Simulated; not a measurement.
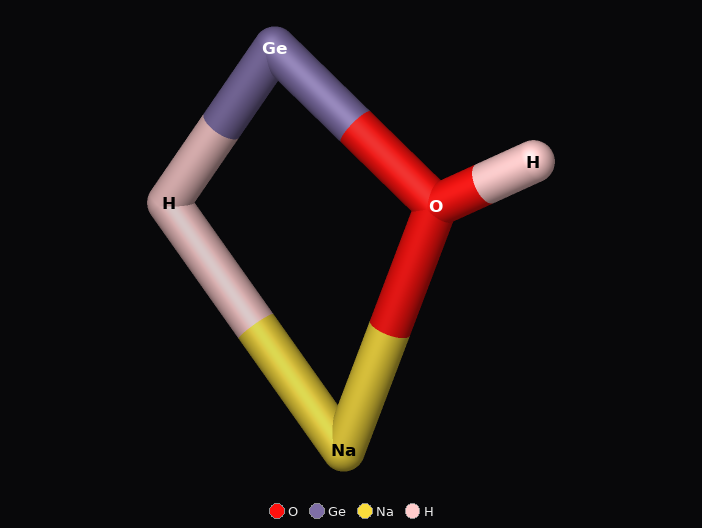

State: charge +1, singlet. Computed geometry: PBE0-D4/def2-TZVP optimisation. No frequency run is at hand to confirm it as a minimum. Level of theory: RKS PBE0-D4/def2-TZVPP.

> Estimate the HOMO energy (Kohn–Sham orbital).

−11.69 eV.

> What is the LUMO energy (Kohn–Sham orbital)?

−6.80 eV.

Time and hardware: the PBE0-D4/def2-TZVPP run behind this (5 atoms in its input) took 2.3 s of wall time on 2 threads of Arm Neoverse V1. The host was shared, so the time is rough. The program was a development build.
